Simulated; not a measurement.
A series of calculations on C₂H₅NSi

**1. Relaxation**

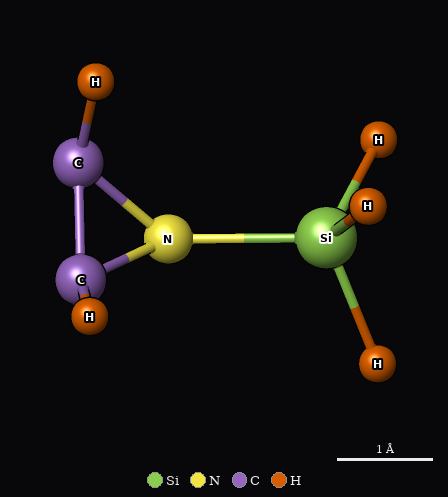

C2H5NSi, before the relaxation. The picture is a ball-and-stick view, seen at a tilt.

The run was meant to prepare an end point of a later path (torsion) calculation, from a guessed geometry; whether the relaxed structure still is that end point isn't judged here.

Theory: RKS B3LYP/def2-SVP.

The input:
```yaml
crystal:
  periodic: [false, false, false]
  atoms:
    - { symbol: Si, position_ang: [0.0095, 0.669, -1.0156] }
    - { symbol: "N", position_ang: [-0.6841, -0.032, 0.3335] }
    - { symbol: C, position_ang: [-0.2453, -0.2103, 1.579] }
    - { symbol: C, position_ang: [-0.4715, -1.261, 0.854] }
    - { symbol: H, position_ang: [1.3968, 0.3349, -1.1583] }
    - { symbol: H, position_ang: [-0.157, 2.202, -0.89] }
    - { symbol: H, position_ang: [-0.7391, 0.2498, -2.2295] }
    - { symbol: H, position_ang: [0.8268, 0.0188, 1.9368] }
    - { symbol: H, position_ang: [0.1524, -2.0175, 0.5731] }
basis:
  gaussian: { orbitals: def2-SVP }
hamiltonian:
  xc: b3lyp
relax:
  f_tol: 0.015
  max_steps: 40
output:
  orbitals: {}
```

Launched with:
```bash
dft run input.yaml --threads 1 --pin off --max-ram 2048MiB --backend cpu --events-out ev --progress --plain --runs-dir out
```

Where does the relaxation end?

H8 moves most after the best rigid fit: 0.57 Å. Largest moves by element: H 0.57 Å, C 0.42 Å, Si 0.14 Å, N 0.03 Å. Among the contacts that change: N2–C3 1.333 → 1.513 Å, N2–C4 1.352 → 1.512 Å, Si1–N2 1.671 → 1.769 Å, Si1–H5 1.434 → 1.505 Å. Bond angles that change, for instance: C4–C3–H8 119.8° → 156.6°, C3–C4–H9 130.4° → 156.5°, N2–C3–H8 124.7° → 137.9°. Over 8 geometry steps the energy falls by 182.3 kJ/mol. Largest force component: 5.8 eV/Å at the start, 0.013 eV/Å at the end. Cost: 87 s on 1 thread of AMD EPYC (Zen 3), on a shared host, peak memory 0.17 GiB.

History of the run:

| step | E − E(0), kJ/mol | largest force component, eV/Å |
| --- | --- | --- |
| 0 | 0.00 | 5.8374 |
| 1 | -96.05 | 2.1712 |
| 2 | -134.43 | 1.1939 |
| 3 | -151.89 | 3.8294 |
| 4 | -171.26 | 1.7663 |
| 5 | -180.36 | 0.3342 |
| 6 | -181.60 | 0.2653 |
| 7 | -182.28 | 0.0435 |
| 8 | -182.32 | 0.0132 |

Final geometry:

```xyz
9

Si   -0.0025    0.7631   -1.1185
N    -0.6783   -0.0077    0.3235
C     0.1641   -0.3098    1.5440
C    -0.1641   -1.3309    0.8438
H     1.4565    0.4786   -1.3518
H    -0.1878    2.2357   -0.9765
H    -0.7797    0.2861   -2.2984
H     0.5580    0.2231    2.4022
H    -0.2778   -2.3845    0.6147
```

After the run, drawn alike:

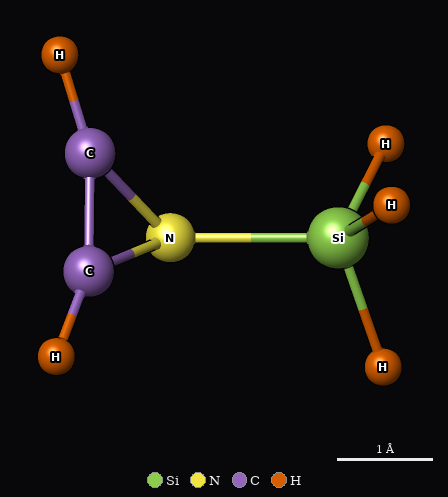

**2. Relaxation**

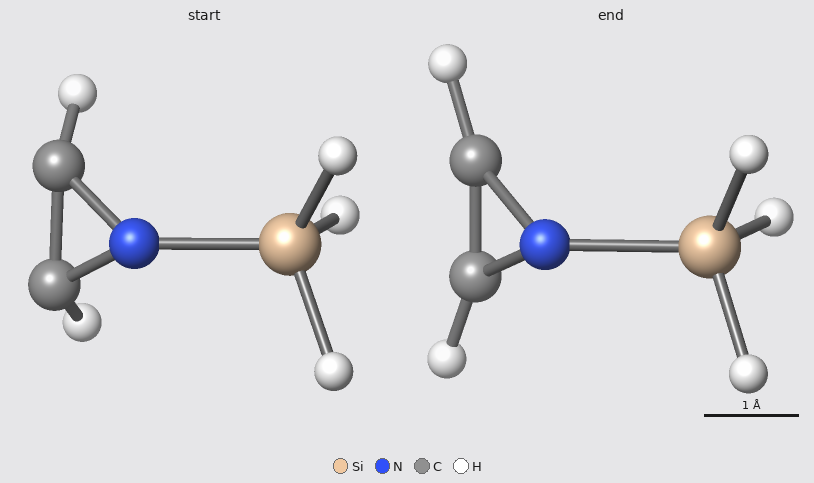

The structure of C$_{2}$H$_{5}$NSi before (left) and after (right) a relaxation, at one scale.

A ball-and-stick model, seen at a tilt.

The run was meant to prepare an end point of a later path (torsion) calculation, from a guessed geometry; whether the relaxed structure still is that end point isn't judged here.

Method: RKS B3LYP/def2-SVP.

Input
```yaml
crystal:
  periodic: [false, false, false]
  atoms:
    - { symbol: Si, position_ang: [0.0095, 0.669, -1.0156] }
    - { symbol: "N", position_ang: [-0.6841, -0.032, 0.3335] }
    - { symbol: C, position_ang: [-1.79051, 0.24648, 1.02192] }
    - { symbol: C, position_ang: [-0.64788, 0.38495, 1.61857] }
    - { symbol: H, position_ang: [1.3968, 0.3349, -1.1583] }
    - { symbol: H, position_ang: [-0.157, 2.202, -0.89] }
    - { symbol: H, position_ang: [-0.7391, 0.2498, -2.2295] }
    - { symbol: H, position_ang: [-2.45968, 1.16881, 0.84471] }
    - { symbol: H, position_ang: [-0.22403, 1.20439, 2.05368] }
basis:
  gaussian: { orbitals: def2-SVP }
hamiltonian:
  xc: b3lyp
relax:
  f_tol: 0.015
  max_steps: 40
```

Run as
```bash
dft run input.yaml --threads 1 --pin off --max-ram 2048MiB --backend cpu --events-out ev --progress --plain --runs-dir out
```

Describe what moved and what it gained.

Answer. Over 10 geometry steps the energy falls by 179.7 kJ/mol. The largest force component goes from 6.1 to 0.0042 eV/Å. H8 moves most after the best rigid fit: 0.61 Å. Largest moves by element: H 0.61 Å, C 0.41 Å, Si 0.14 Å, N 0.04 Å. Some distances before and after: N2–C3 1.333 → 1.513 Å, N2–C4 1.352 → 1.513 Å, Si1–N2 1.671 → 1.770 Å, C3–H8 1.153 → 1.085 Å. Among the angles between lasting bonds that change: C4–C3–H8 119.8° → 156.5°, C3–C4–H9 130.4° → 156.5°, N2–C3–H8 124.7° → 137.9°.

**3. Path**

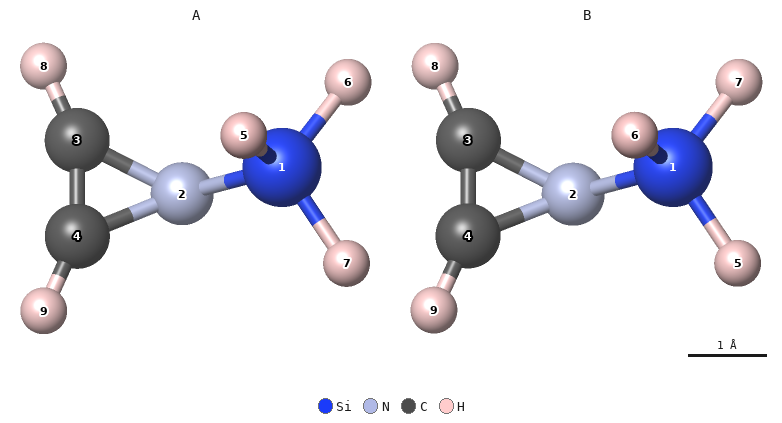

The two relaxed end points of a path for C$_{2}$H$_{5}$NSi. A ball-and-stick model, seen from a free direction.

Computed with RKS B3LYP/def2-SVP.

Set-up: 5 movable images; climbing image; force threshold 0.05 eV/Å; iteration limit 56.

Start:
```xyz
9

Si   -0.0053    0.7645   -1.1175
N    -0.6782   -0.0106    0.3235
C     0.1652   -0.3112    1.5436
C    -0.1594   -1.3326    0.8420
H     1.4548    0.4856   -1.3511
H    -0.1958    2.2362   -0.9736
H    -0.7807    0.2863   -2.2980
H     0.5571    0.2218    2.4025
H    -0.2692   -2.3863    0.6116
```

End:
```xyz
9

Si    0.0175    0.6630   -1.1822
N    -0.5650   -0.5039    0.0142
C    -0.3992   -0.2815    1.5018
C     0.3652   -1.1778    0.9989
H     0.3587   -0.0888   -2.4238
H     1.2226    1.4522   -0.7470
H    -1.0959    1.6102   -1.4759
H    -0.8836    0.2841    2.2903
H     1.0680   -2.0039    1.0068
```

> Predict the minimum-energy path and its barrier.

The two ends have the same energy, and the highest point, image 3, lies 0.065 eV above the start. The motion is a rotation about the Si1–N2 bond by about 120°. No bond forms or breaks between the ends. Bond angles that change up to the highest image, for instance: Si1–N2–C3 122.1° → 118.6°, N2–Si1–H6 107.8° → 111.2°. The band converged in 14 iterations. The largest component of the band force went from 12 to 0.042 eV/Å. The climbing image converged on the top of the path. Its vibrational analysis gives one imaginary mode (132i cm⁻¹), as a transition state must have.

Energies of the converged images:

```
image  path (Å)  E (eV)
    0      0.00   0.000
    1      0.66   0.015
    2      1.31   0.049
    3      1.96   0.065
    4      2.59   0.047
    5      3.22   0.015
    6      3.85   0.000
```

The geometry at the top of the path:

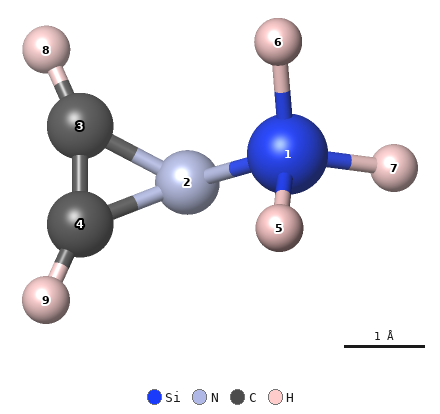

The run took 10 min on 1 thread of AMD EPYC (Zen 3), with other jobs on the host, peak memory 0.17 GiB.
